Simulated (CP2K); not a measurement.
# C2H5AlS (SMILES [CH3][Al]1[CH2][S]1) at PM3

What is the energy difference between two shapes of C2H5AlS at PM3? 

The results are computed with CP2K 2026.2.

3 further runs of the same task are left out: 3 set aside as unsound or not needed.

## (1) Starting point

The species is C2H5AlS (9 atoms), meant as a singlet with charge 0. SMILES: `[CH3][Al]1[CH2][S]1`. Geometry: a GFN2-xTB relaxation, a rough one for these elements and not checked as a minimum.

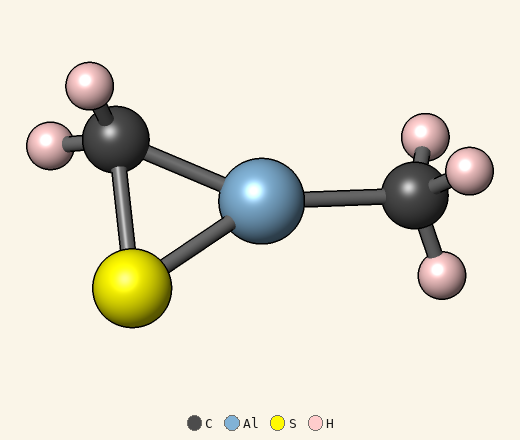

The structure, seen from a chosen angle (carbon dark grey, aluminium light blue, sulfur yellow, hydrogen pink).

## (2) A single-point energy at PM3

The input, calc.inp:

```
&global
  project calc
  run_type ENERGY
  print_level MEDIUM
&end global

&force_eval
  method QUICKSTEP
  &dft
    &qs
      method PM3
      eps_default 1.0E-10
      &se
        &coulomb
          cutoff [angstrom] 50
          rc_range [angstrom] 0
        &end coulomb
        &exchange
          cutoff [angstrom] 50
          rc_range [angstrom] 0
        &end exchange
      &end se
    &end qs
    &poisson
      periodic NONE
      poisson_solver ANALYTIC
    &end poisson
    # SCF settings
    &scf
      scf_guess ATOMIC
      eps_scf 1.0E-07
      max_scf 150
      added_mos 4
      &diagonalization
        algorithm STANDARD
      &end diagonalization
      &mixing
        method DIRECT_P_MIXING
        alpha 0.4
      &end mixing
    &end scf
    # extra output
    &print
      &moments
        periodic F
        reference COM
        max_moment 1
      &end moments
      &mo ON
        energies T
        occupation_numbers T
        ndigits 6
        &each
          qs_scf 0
        &end each
        add_last NUMERIC
      &end mo
      &hirshfeld OFF
      &end hirshfeld
    &end print
  &end dft
  # atoms, cell and kinds
  &subsys
    # box in angstrom
    &cell
      abc 14.2 16.4 15.8
      periodic NONE
    &end cell
    &coord
      C     -0.375020     1.575210    -0.969480
      Al     0.062740    -0.186760    -0.185980
      C      0.299450    -1.407830     1.321530
      S      0.673970    -2.243360    -0.461400
      H     -0.919930     1.459360    -1.913340
      H     -0.994530     2.172250    -0.292740
      H      0.530150     2.152720    -1.186550
      H      1.211910    -1.516150     1.908130
      H     -0.488730    -2.005440     1.779840
    &end coord
    &topology
      &center_coordinates
      &end center_coordinates
    &end topology
  &end subsys
&end force_eval
```

On the command line:

```console
$ OMP_NUM_THREADS=1 cp2k.psmp -i calc.inp -o calc.out
```

What it wrote:

```text
CP2K| version string:                                       CP2K version 2026.2
[...]
 GLOBAL| Method name                                                        CP2K
[...]
 GLOBAL| Run type                                                         ENERGY
[...]
                             - Atoms:                                          9
[...]
                             - Spherical basis functions:                     21
[...]
 Number of electrons:                                                         22
[...]
     1 P_Mix/Diag. 0.40E+00    0.0     0.75508704       -15.2484466654 -1.52E+01
[...]
    35 DIIS/Diag.  0.77E-07    0.0     0.00000010       -20.1722363789 -2.84E-14
  *** SCF run converged in    35 steps ***
  Core-core repulsion energy [eV]:                            994.71947813235192
  Core Hamiltonian energy [eV]:                              -820.76402763689669
  Two-electron integral energy [eV]:                        -1445.73983569493089
  Electronic energy [eV]:                                   -1543.63394548436213
  Total energy [eV]:                                         -548.91446735201021
  Atomic reference energy [eV]:                               550.58909443928542
  Heat of formation [kcal/mol]:                                38.61782110638820
[...]
 SE_DIPOLE| Moment [Debye]          0.47481761      -1.53502959      -0.73012689
 SE_DIPOLE| Derivative [a.u.]       0.00000000       0.00000000       0.00000000
 ENERGY| Total FORCE_EVAL ( QS ) energy [hartree]            -20.172236378921060
[...]
```

It took 0.44 s on 1 thread of Arm Neoverse N1, shared host; peak memory 0.14 GiB.

## (3) The distorted shape, same level

The input, job.inp:

```
&FORCE_EVAL
   METHOD QS
   &DFT
      &QS
         METHOD PM3
         EPS_DEFAULT 1.0E-10
         &SE
            &COULOMB
               CUTOFF [angstrom] 50
               RC_RANGE [angstrom] 0
            &END COULOMB
            &EXCHANGE
               CUTOFF [angstrom] 50
               RC_RANGE [angstrom] 0
            &END EXCHANGE
         &END SE
      &END QS
      &POISSON
         PERIODIC NONE
         POISSON_SOLVER ANALYTIC
      &END POISSON
      # SCF settings
      &SCF
         SCF_GUESS ATOMIC
         EPS_SCF 1.0E-07
         MAX_SCF 150
         ADDED_MOS 4
         &DIAGONALIZATION
            ALGORITHM STANDARD
         &END DIAGONALIZATION
         &MIXING
            METHOD DIRECT_P_MIXING
            ALPHA 0.4
         &END MIXING
      &END SCF
      # extra output
      &PRINT
         &MOMENTS
            PERIODIC F
            REFERENCE COM
            MAX_MOMENT 1
         &END MOMENTS
         &MO ON
            ENERGIES T
            OCCUPATION_NUMBERS T
            NDIGITS 6
            &EACH
               QS_SCF 0
            &END EACH
            ADD_LAST NUMERIC
         &END MO
         &HIRSHFELD OFF
         &END HIRSHFELD
      &END PRINT
   &END DFT
   # structure
   &SUBSYS
      # vacuum box
      &CELL
         ABC 14.2 16.4 15.7
         PERIODIC NONE
      &END CELL
      &COORD
         C     -0.427669     1.516452    -0.920378
         Al     0.064522    -0.210921    -0.292027
         C      0.281223    -1.407307     1.357195
         S      0.702079    -2.262129    -0.525497
         H     -0.896755     1.458048    -1.817619
         H     -1.004205     2.158991    -0.310034
         H      0.537512     2.107496    -1.140918
         H      1.183700    -1.474287     1.911441
         H     -0.530337    -2.013190     1.817192
      &END COORD
      &TOPOLOGY
         &CENTER_COORDINATES
         &END CENTER_COORDINATES
      &END TOPOLOGY
   &END SUBSYS
&END FORCE_EVAL

&GLOBAL
   PROJECT job
   RUN_TYPE ENERGY
   PRINT_LEVEL MEDIUM
&END GLOBAL
```

On the command line:

```console
$ OMP_NUM_THREADS=1 cp2k.psmp -i job.inp > job.out 2>&1
```

What it wrote:

```text
CP2K| version string:                                       CP2K version 2026.2
[...]
 GLOBAL| Method name                                                        CP2K
[...]
 GLOBAL| Run type                                                         ENERGY
[...]
                             - Atoms:                                          9
[...]
                             - Spherical basis functions:                     21
[...]
 Number of electrons:                                                         22
[...]
     1 P_Mix/Diag. 0.40E+00    0.0     0.76924865       -15.2333146260 -1.52E+01
[...]
    25 DIIS/Diag.  0.39E-07    0.0     0.00000006       -20.1524104195 -6.04E-14
  *** SCF run converged in    25 steps ***
  Core-core repulsion energy [eV]:                            992.23343525937082
  Core Hamiltonian energy [eV]:                              -820.72119560507667
  Two-electron integral energy [eV]:                        -1439.77443042834557
  Electronic energy [eV]:                                   -1540.60841081924946
  Total energy [eV]:                                         -548.37497555987864
  Atomic reference energy [eV]:                               550.58909443928542
  Heat of formation [kcal/mol]:                                51.05879836945047
[...]
 SE_DIPOLE| Moment [Debye]          0.42854373      -1.70595040      -0.89768216
 SE_DIPOLE| Derivative [a.u.]       0.00000000       0.00000000       0.00000000
 ENERGY| Total FORCE_EVAL ( QS ) energy [hartree]            -20.152410419499979
[...]
```

Run time: 0.42 s. Hardware: 1 thread of Arm Neoverse N1, shared host; peak memory 0.14 GiB.

## (4) Results

At PM3:

| quantity | value |
| --- | --- |
| first shape: total energy | -20.17224 Eh |
| first shape: dipole moment | 1.76 D |
| first shape: HOMO energy | -9.88 eV |
| first shape: LUMO energy | -2.83 eV |
| first shape: HOMO–LUMO gap | 7.04 eV |
| first shape: heat of formation | 38.6 kcal/mol |
| distorted shape: total energy | -20.15241 Eh |
| distorted shape: dipole moment | 1.97 D |
| distorted shape: HOMO energy | -9.90 eV |
| distorted shape: LUMO energy | -2.76 eV |
| distorted shape: HOMO–LUMO gap | 7.14 eV |
| distorted shape: heat of formation | 51.1 kcal/mol |
| energy change with the atoms displaced | 0.539 eV |

What this shows: With the atoms displaced the energy rises by 0.54 eV (12.4 kcal/mol). The first shape isn't relaxed at this level, so the change isn't measured from a minimum.
